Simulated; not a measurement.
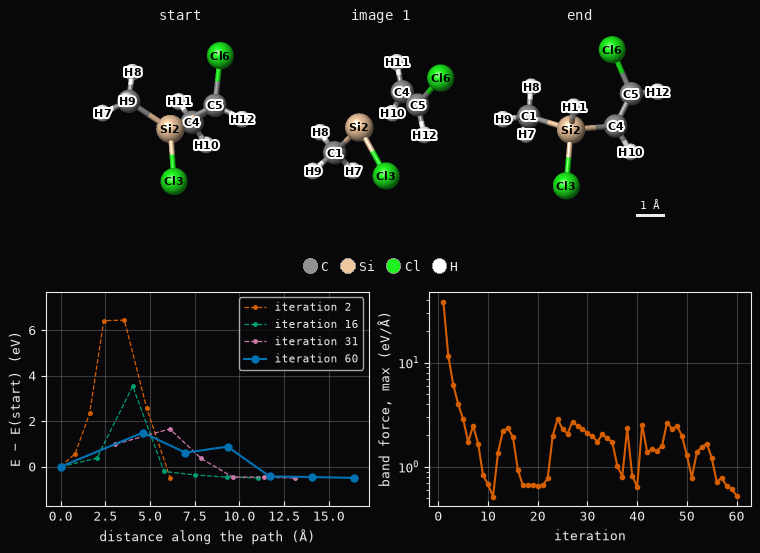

A search for the minimum-energy path of C₃H₆Cl₂Si by the nudged elastic band. Images are numbered from 0 (start) to 6 (end). The plot follows the band through its iterations. The picture is a ball-and-stick view, seen at a tilt.

The calculation used an electronic-structure code, RKS PBE/def2-SVP. Run with 5 movable images; climbing image; force threshold 0.05 eV/Å; iteration limit 60; starting path through a guess of the saddle point.

Q: Did the band converge, and can the barrier be trusted?

A: The result isn't final. The band hadn't converged when the run stopped after 60 iterations. The largest component of the band force went from 39 to 0.53 eV/Å. The barrier read from it is provisional: over the last two iterations the highest image moved from 1.72 eV to 1.50 eV. The first iteration put the highest image at 12.92 eV. The energy climbs by 1.50 eV to image 1 and then falls by 1.99 eV, so the end point sits at −0.49 eV. The profile has 2 maxima (images 1, 3) with a dip at image 2 (+0.62 eV), which on an unconverged band is provisional.

Cost: 9 min on 2 threads of Intel(R) Xeon(R) Platinum 8488C (Sapphire Rapids), on a shared host, peak memory 0.2 GiB.
